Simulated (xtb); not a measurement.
# Frequency calculation of C₃H₁₀OSi (part 1 of 2)

C₃H₁₀OSi, computed with GFN2-xTB (xtb 6.7.1).

The geometry was optimised with GFN2-xTB.

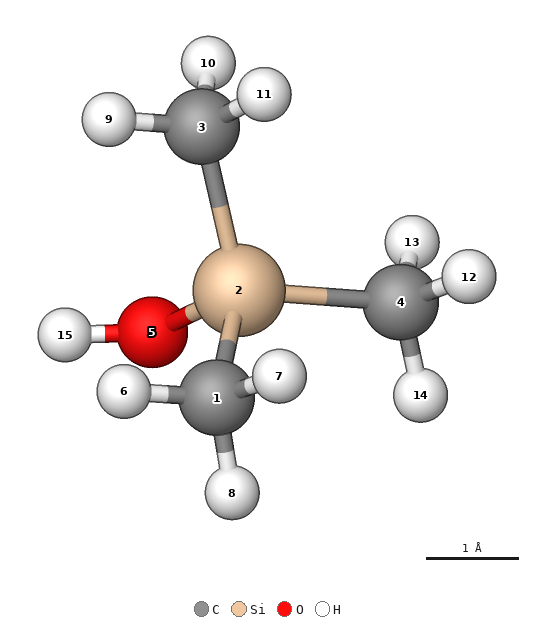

**Figure 1.** The input geometry (ball-and-stick view, seen at a tilt; atoms are numbered from 1 in the order of the input). Bond lengths as drawn: C–H 1.08 to 1.09 Å, C–Si 1.90 to 1.91 Å, H–O 0.95 Å and O–Si 1.64 Å.

## Input file (struc.xyz)
```
15

C     -1.79669     0.19971     0.08553
Si     0.08884     0.20331    -0.20283
C      0.96942     0.38202     1.47974
C      0.65510    -1.35741    -1.12223
O      0.51980     1.41775    -1.21658
H     -2.12458     1.09561     0.60624
H     -2.10889    -0.65166     0.68104
H     -2.33609     0.15438    -0.85605
H      0.64937     1.27693     2.00700
H      2.04611     0.44637     1.35258
H      0.76808    -0.46372     2.12867
H      0.42962    -2.25485    -0.55542
H      1.72514    -1.33764    -1.30100
H      0.16423    -1.44143    -2.08625
H      0.35053     2.33064    -1.00044
```

## File xtb.inp
```
$hess
   step=0.02
$end
```

Command:
```bash
xtb struc.xyz --input xtb.inp --gfn 2 --chrg 0 --hess | tee xtb.out
```

## The program's output
```
* xtb version 6.7.1
   ID    Z sym.   atoms
    1    6 C      1, 3, 4
    2   14 Si     2
    3    8 O      5
    4    1 H      6-15

           -------------------------------------------------
          |                Calculation Setup                |
           -------------------------------------------------

          program call               : xtb struc.xyz --input xtb.inp --gfn 2 --chrg 0 --hess
          coordinate file            : struc.xyz
          omp threads                :                     1

           -------------------------------------------------
          |                 G F N 2 - x T B                 |
           -------------------------------------------------

      * Hamiltonian:
        H0-scaling (s, p, d)           1.850000    2.230000    2.230000
        zeta-weighting                 0.500000
      * Dispersion:
        s8                             2.700000
        a1                             0.520000
        a2                             5.000000
        s9                             5.000000
      * Repulsion:
        kExp                           1.500000    1.000000
        rExp                           1.000000
      * Coulomb:
        alpha                          2.000000
        third order                    shell-resolved
        anisotropic                    true
        a3                             3.000000
        a5                             4.000000
        cn-shift                       1.200000
        cn-exp                         4.000000
        max-rad                        5.000000

          ...................................................
          :                      SETUP                      :
          :.................................................:
          :  # basis functions                  36          :
          :  # atomic orbitals                  35          :
          :  # shells                           21          :
          :  # electrons                        32          :
          :  max. iterations                   250          :
          :  Hamiltonian                  GFN2-xTB          :
          :  restarted?                      false          :
          :  GBSA solvation                  false          :
          :  PC potential                    false          :
          :  electronic temp.          300.0000000     K    :
          :  accuracy                    1.0000000          :
          :  -> integral cutoff          0.2500000E+02      :
          :  -> integral neglect         0.1000000E-07      :
          :  -> SCF convergence          0.1000000E-05 Eh   :
          :  -> wf. convergence          0.1000000E-03 e    :
          :  Broyden damping             0.4000000          :
          :  net charge                          0          :
          :  unpaired electrons                  0          :
          ...................................................

 iter      E             dE          RMSdq      gap      omega  full diag
   1    -17.4962067 -0.174962E+02  0.365E+00    8.02       0.0  T
   2    -17.5526019 -0.563952E-01  0.191E+00    6.95       1.0  T
   3    -17.5553811 -0.277924E-02  0.117E+00    7.61       1.0  T
   4    -17.5657009 -0.103198E-01  0.431E-01    7.17       1.0  T
   5    -17.5667409 -0.104003E-02  0.207E-01    7.25       1.0  T
   6    -17.5668466 -0.105685E-03  0.445E-02    7.28       1.0  T
   7    -17.5668485 -0.187086E-05  0.148E-02    7.29       1.7  T
   8    -17.5668485 -0.306443E-07  0.621E-03    7.29       4.2  T
   9    -17.5668485 -0.358104E-07  0.314E-03    7.29       8.2  T
  10    -17.5668485 -0.167834E-08  0.983E-04    7.29      26.3  T
  11    -17.5668485 -0.290566E-09  0.321E-04    7.29      80.5  T

   *** convergence criteria satisfied after 11 iterations ***

         #    Occupation            Energy/Eh            Energy/eV
      -------------------------------------------------------------
         1        2.0000           -0.7582603             -20.6333
       ...           ...                  ...                  ...
        10        2.0000           -0.4567732             -12.4294
        11        2.0000           -0.4517819             -12.2936
        12        2.0000           -0.4516549             -12.2902
        13        2.0000           -0.4495696             -12.2334
        14        2.0000           -0.4482327             -12.1970
        15        2.0000           -0.3878353             -10.5535
        16        2.0000           -0.3854946             -10.4898 (HOMO)
        17                         -0.1177060              -3.2029 (LUMO)
        18                         -0.1048126              -2.8521
        19                         -0.0971214              -2.6428
        20                          0.0278474               0.7578
        21                          0.0321826               0.8757
       ...                                ...                  ...
        35                          0.7724926              21.0206
      -------------------------------------------------------------
                  HL-Gap            0.2677886 Eh            7.2869 eV
             Fermi-level           -0.2516003 Eh           -6.8464 eV

 SCC (total)                   0 d,  0 h,  0 min,  0.004 sec
 SCC setup                      ...        0 min,  0.000 sec (  1.212%)
 Dispersion                     ...        0 min,  0.000 sec (  0.952%)
 classical contributions        ...        0 min,  0.000 sec (  0.346%)
 integral evaluation            ...        0 min,  0.001 sec ( 14.248%)
 iterations                     ...        0 min,  0.002 sec ( 50.361%)
 molecular gradient             ...        0 min,  0.001 sec ( 31.332%)
 printout                       ...        0 min,  0.000 sec (  1.381%)

         :::::::::::::::::::::::::::::::::::::::::::::::::::::
         ::                     SUMMARY                     ::
         :::::::::::::::::::::::::::::::::::::::::::::::::::::
         :: total energy             -17.344807792386 Eh    ::
         :: gradient norm              0.000030828820 Eh/a0 ::
         :: HOMO-LUMO gap              7.286898855138 eV    ::
         ::.................................................::
         :: SCC energy               -17.566814016266 Eh    ::
         :: -> isotropic ES            0.044741410962 Eh    ::
         :: -> anisotropic ES          0.006294172341 Eh    ::
         :: -> anisotropic XC          0.007556422061 Eh    ::
         :: -> dispersion             -0.008257018341 Eh    ::
         :: repulsion energy           0.222006223880 Eh    ::
         :: add. restraining           0.000000000000 Eh    ::
         :: total charge               0.000000000000 e     ::
         :::::::::::::::::::::::::::::::::::::::::::::::::::::

           -------------------------------------------------
          |                Numerical Hessian                |
           -------------------------------------------------
step length          :   0.02000
SCC accuracy         :   0.30000
Hessian scale factor :   1.00000
frozen atoms in %    :   0.00000    0
RMS gradient         :   0.00003
estimated CPU  time      0.00 min

writing file <hessian>.

 projected vibrational frequencies (cm⁻¹)
eigval :       -0.00    -0.00     0.00     0.00     0.00     0.00
eigval :       77.48    98.59   108.85   158.28   167.61   205.40
eigval :      219.81   241.10   252.75   627.76   731.38   740.77
eigval :      768.06   780.24   794.90   804.74   811.46   859.65
eigval :      876.62   911.82  1376.42  1381.14  1383.70  1484.87
eigval :     1487.48  1491.55  1494.55  1497.07  1497.77  3028.39
eigval :     3031.91  3040.92  3042.79  3050.02  3051.60  3054.15
eigval :     3056.27  3059.11  3671.20
           -------------------------------------------------
          |                Property Printout                |
           -------------------------------------------------

    * Orbital Energies and Occupations

         #    Occupation            Energy/Eh            Energy/eV
      -------------------------------------------------------------
         1        2.0000           -0.7582618             -20.6334
       ...           ...                  ...                  ...
         4        2.0000           -0.5627215             -15.3124
         5        2.0000           -0.5554548             -15.1147
         6        2.0000           -0.5195632             -14.1380
         7        2.0000           -0.4732688             -12.8783
         8        2.0000           -0.4688689             -12.7586
         9        2.0000           -0.4604224             -12.5287
        10        2.0000           -0.4567736             -12.4294
        11        2.0000           -0.4517820             -12.2936
        12        2.0000           -0.4516547             -12.2901
        13        2.0000           -0.4495696             -12.2334
        14        2.0000           -0.4482325             -12.1970
        15        2.0000           -0.3878364             -10.5536
        16        2.0000           -0.3854960             -10.4899 (HOMO)
        17                         -0.1177093              -3.2030 (LUMO)
        18                         -0.1048158              -2.8522
        19                         -0.0971251              -2.6429
        20                          0.0278462               0.7577
        21                          0.0321799               0.8757
        22                          0.0705336               1.9193
        23                          0.1961675               5.3380
        24                          0.2052864               5.5861
        25                          0.2111835               5.7466
        26                          0.2196938               5.9782
        27                          0.2290181               6.2319
       ...                                ...                  ...
        35                          0.7724905              21.0205
      -------------------------------------------------------------
                  HL-Gap            0.2677867 Eh            7.2868 eV
             Fermi-level           -0.2516026 Eh           -6.8465 eV

     #   Z          covCN         q      C6AA      α(0)
     1   6 C        3.649    -0.210    25.036     7.189
     2  14 Si       3.394     0.538   106.340    20.330
     3   6 C        3.649    -0.210    25.036     7.189
     4   6 C        3.650    -0.201    24.846     7.160
     5   8 O        1.575    -0.474    22.389     6.385
     6   1 H        0.925     0.024     2.675     2.557
     7   1 H        0.925     0.027     2.622     2.532
     8   1 H        0.925     0.029     2.594     2.519
     9   1 H        0.925     0.024     2.674     2.557
    10   1 H        0.925     0.029     2.594     2.519
    11   1 H        0.925     0.027     2.622     2.532
    12   1 H        0.925     0.024     2.671     2.556
    13   1 H        0.925     0.034     2.528     2.486
    14   1 H        0.925     0.034     2.528     2.486
    15   1 H        0.809     0.302     0.715     1.327

 Mol. C6AA /au·bohr⁶  :       2027.767856
 Mol. C8AA /au·bohr⁸  :      57567.390252
 Mol. α(0) /au        :         72.324548

Wiberg/Mayer (AO) data.
largest (>0.10) Wiberg bond orders for each atom

 ---------------------------------------------------------------------------
     #   Z sym  total        # sym  WBO       # sym  WBO       # sym  WBO
```

The xtb run behind this (15 atoms in its input) took 0.29 s of wall time on one thread of AMD EPYC 9R45 (Zen 5). The host was shared with other jobs.
